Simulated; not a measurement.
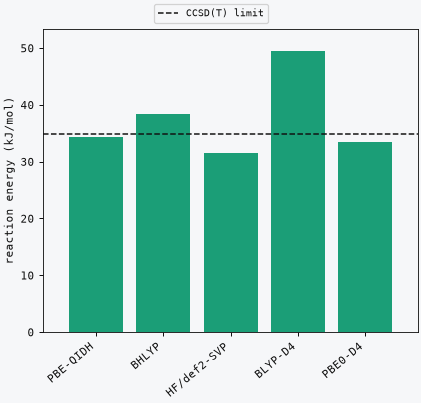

Electronic reaction energy of GeH₂BrF ([F][GeH2][Br]) + H₂ ([H][H]) → GeH₃Br ([GeH3][Br]) + HF (F) (SMILES in brackets) at several levels (functionals in def2-TZVPP unless a basis is named), isolated molecules at PBE0-D4 triple-zeta geometries, minima by their frequencies, no zero-point or thermal terms. The line is frozen-core CCSD(T) at the basis limit (MP2 extrapolated from triple and quadruple zeta, plus CCSD(T) less MP2 in a smaller set). PBE-QIDH holds a correlation term that converges slowly with the basis, so part of the distance to the limit is basis error. No dispersion term is added to PBE-QIDH and BHLYP. The distance of HF/def2-SVP to the limit includes basis error.

Q: Which level comes closest to the line (CCSD(T) limit), and which misses most?

A: Closest PBE-QIDH (34.3 kJ/mol), against 34.8 kJ/mol; farthest BLYP-D4 (49.4 kJ/mol).

Q: What range do the values span, the line included?

A: From 31.5 kJ/mol (HF/def2-SVP) to 49.4 kJ/mol (BLYP-D4).

Note: no scalar relativity up to krypton; outer-core shells are correlated without core-valence functions, which makes the correlated values less sure.
